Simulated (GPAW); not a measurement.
## BN in line between two Ru chains: current against bias, fitted and tested on a withheld row

System: BN in line between two Ru chains, 14 Ru, 1 B and 1 N in the cell. Cell as run: a = 9.000, b = 9.000, c = 34.125 Å, angles 90.0, 90.0, 90.0°, 16 atoms. From the study “BN in line between two Ru chains: transmission at several levels”.

Method: GPAW LCAO, PAW setups; Landauer transmission from Green's functions with principal layers (ASE), zero bias; GPAW LCAO, PAW setups; Landauer transmission from Green's functions with principal layers (ASE), zero bias (GPAW 26.7.0). Settings shared by all rows: DZP basis, PBE, grid spacing 0.18 Å, smearing width 0.1 eV, energies (-3, 3, 0.075) eV, broadening 0.0001 eV, 1×1×3 SCF mesh, 10 k-points along the leads, period 11.25 Å, temperature 300 K. The geometry was built from estimated bond lengths and not relaxed, so the numbers describe this model structure. The run had no spin polarisation, so a magnetic state, which chains and small molecules with open shells often have, wasn't tested. The currents use the zero-bias T(E) throughout, which holds only while the bias is small against the distance to the nearest feature.

Current through one cell, from the zero-bias transmission. not self-consistent under bias; the bias window is split evenly.

The table, with one value held back:

| bias (V) | current (μA) |
| --- | --- |
| 0.1 | 12.8 |
| 0.2 | 25.6 |
| 0.5 | 63.7 |
| 1 | ? |
| 1.5 | 184.9 |
| 2 | 241.7 |

Q: What current should the row at bias = 1 V hold? Fit a suitable law to the other rows.

**Law.** With a transmission fixed at zero bias and a window split evenly, the current is odd in the bias: the first term is the conductance and the next ones follow the change of the transmission across the window. In symbols, I = c1 V + c3 V³ + c5 V⁵, with current in μA.

**Fit.** Least squares on 5 rows gives c1 = 128.034, c3 = -2.5342 and c5 = 0.18455.

| bias (V) | computed | fit | computed − fit |
| --- | --- | --- | --- |
| 0.1 | 12.8 | 12.80 | 0.00 |
| 0.2 | 25.6 | 25.59 | 0.01 |
| 0.5 | 63.7 | 63.71 | -0.01 |
| 1.5 | 184.9 | 184.90 | 0.00 |
| 2 | 241.7 | 241.70 | 0.00 |

In this fit the linear term is a conductance of 1.65 G₀ (G₀ = 77.48 μS).

**Prediction.** At bias = 1 V the law predicts 125.68 μA. The computed value is 125.6 μA, 0.08 below the prediction (0.1 % of it). The row lies between fitted rows, so this is an interpolation.

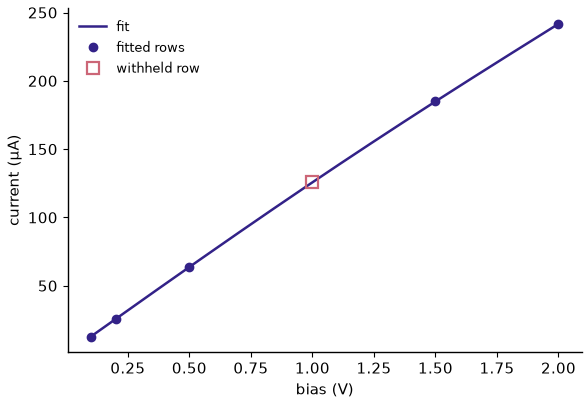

The rows, the fitted law and the withheld row.

Run time: 11 min on 1 thread of Arm Neoverse N1, shared host (GPAW, transmission, PBE, LCAO, BRu14N, 16 atoms, k-mesh 1×1×3, basis dzp, transverse mesh 1×1).

[Hosts, paths, dates, database ids (printed as entryN), source tags and the programs' standing remarks are cut or masked in the printed files.]
